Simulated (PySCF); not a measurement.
**C₂H₈O₂Zn₂: density, localisation and related maps**

```yaml
atoms:
  - { symbol: Zn, position_ang: [0.9796, 0.0444, 1.1137] }
  - { symbol: H, position_ang: [2.0147, 0.1082, 2.2547] }
  - { symbol: O, position_ang: [0.8785, -0.4930, -0.7505] }
  - { symbol: C, position_ang: [1.8739, -0.9328, -1.6224] }
  - { symbol: Zn, position_ang: [-0.9930, -0.0995, -1.0886] }
  - { symbol: H, position_ang: [-2.0200, -0.1697, -2.2368] }
  - { symbol: O, position_ang: [-0.8996, 0.4044, 0.7852] }
  - { symbol: C, position_ang: [-1.8724, 0.9540, 1.6202] }
  - { symbol: H, position_ang: [1.4608, -1.6009, -2.3995] }
  - { symbol: H, position_ang: [2.6555, -1.4997, -1.0852] }
  - { symbol: H, position_ang: [2.3734, -0.0926, -2.1417] }
  - { symbol: H, position_ang: [-2.8787, 0.5713, 1.3713] }
  - { symbol: H, position_ang: [-1.6804, 0.7045, 2.6794] }
  - { symbol: H, position_ang: [-1.9118, 2.0577, 1.5435] }
```

Geometry: PBE0-D3(BJ)/def2-SVP.

All numbers below come from B3LYP/def2-SVPD, SCF density, gas phase in PySCF.

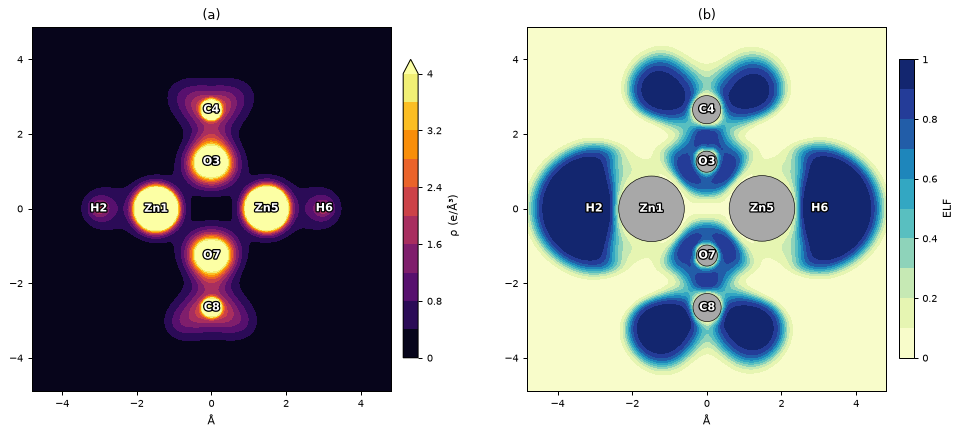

Figure 1. (a) total electron density; (b) ELF on the plane of atoms H2, Zn1 and O7. Grey discs cover the atomic cores in the ELF map.

Read the bonding off the picture.

The plane passes through Zn, H, O and C nuclei. C–O (1.39 Å): ρ is about 2.1 e/Å³ halfway, with its minimum of 1.8 e/Å³ about 0.5 Å from C; the ELF peaks at about 0.90 between the atoms: a shared but strongly polarised pair. Zn–O (1.94 Å): the density is about 0.56 e/Å³ at the midpoint; the ELF peaks at about 0.90 in the valence shell of O, 0.6 Å from its nucleus, and is about 0.15 at the midpoint. Zn–H (1.54 Å): ρ is about 1.1 e/Å³ halfway; the ELF climbs to about 1 towards the hydrogen.

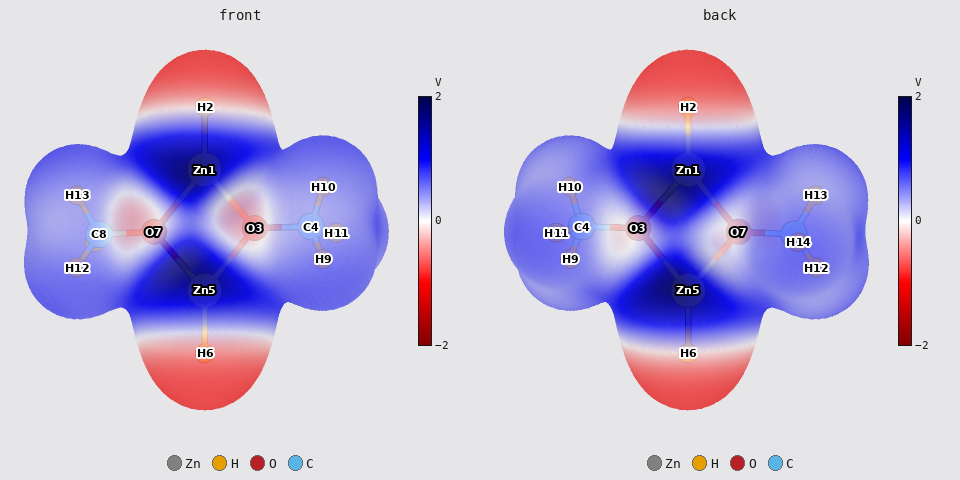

Figure 2. The electrostatic potential painted on the density surface at 0.002 e/bohr³, seen from the front and from behind; the colour scale runs from red (negative) to blue (positive).

Where is the surface potential most negative and most positive?

The most negative region (about −0.7 V) lies over H2 and H6, the most positive (about +1.8 V) over Zn1 and Zn5.

How polar is the molecule by this calculation?

Its dipole moment is 0.13 D.

Run time: the TDDFT B3LYP/def2-SVPD run behind this (14 atoms in its input) took 2.4 min of wall time on one thread of Intel Xeon at 2.5 GHz, with a peak memory of 0.97 GiB. The host was shared with other jobs, which can slow a run.
